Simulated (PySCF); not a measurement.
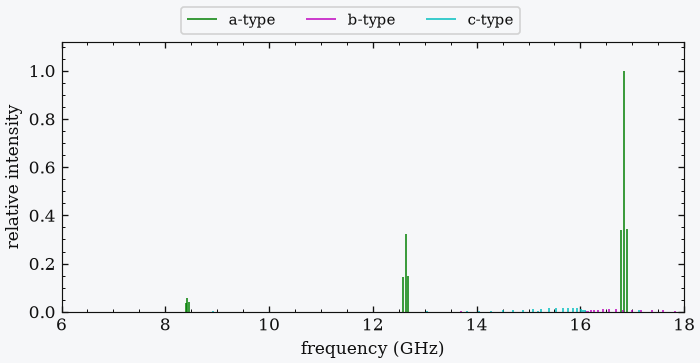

C₅H₁₀ (1-pentene), SMILES C=CCCC. Simulated rotational absorption lines between 6 and 18 GHz at 10 K: rigid rotor with the equilibrium constants and dipole of one optimised conformer (PBE0-D3(BJ)/def2-SVP, PySCF), commonest isotopes; no centrifugal distortion, hyperfine structure, internal rotation or nuclear-spin weights; lines within 1 MHz of each other are summed. Lines of different type are drawn apart.

What are the rotational constants, and what kind of rotor is it?

Answer. Rotational constants A, B, C = 18.21, 2.121, 2.090 GHz; Ray's κ = −1.00, a near-prolate asymmetric top.

Which dipole components drive the lines?

Answer.
|μa|, |μb|, |μc| = 0.40, 0.06, 0.08 D; a-type lines carry 89 % of the intensity in this range.

Caveats: coarse grid, loose stop and no frequency check, small forces are noise and the end may be a saddle.

Cost: the PBE0-D3(BJ)/def2-SVP geometry optimisation behind this (15 atoms in its input) took 55 s on one thread (processor not recorded).
